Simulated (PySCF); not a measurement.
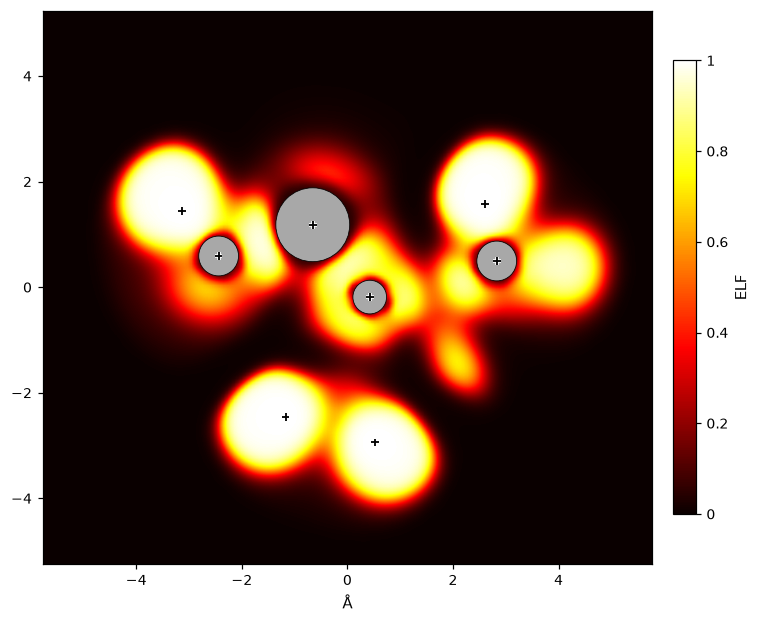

The ELF on a plane through atoms (crosses mark nuclei in the plane; grey discs cover the cores).

Computed with PBE0/pcSseg-1, SCF density, gas phase, non-relativistic in PySCF 2.14.0.

Candidates:
A. C₆H₁₇NSi (SMILES [H][Si](C)(C)N(CC)CC)
B. C₈H₁₆O₂Si (SMILES C=C[Si](C=C)(OCC)OCC)

**Which candidate gave the map?**

Candidate A: C₆H₁₇NSi on the plane of atoms Si1, C7 and H10, which holds Si, C, H and N. Si–N (1.75 Å): the ELF peaks at about 0.90 between the atoms; a polar covalent bond. C–Si (1.88 Å): the ELF peaks at about 0.95 between the atoms: localised, covalent bonding.

Of two timed runs behind this (PBE0/pcSseg-1 NMR shielding; inputs of 25 to 27 atoms), the shorter took 21 s of wall time and the longer 38 s, on 2 threads of AMD EPYC 9R45. The hosts were shared, so the times are rough.
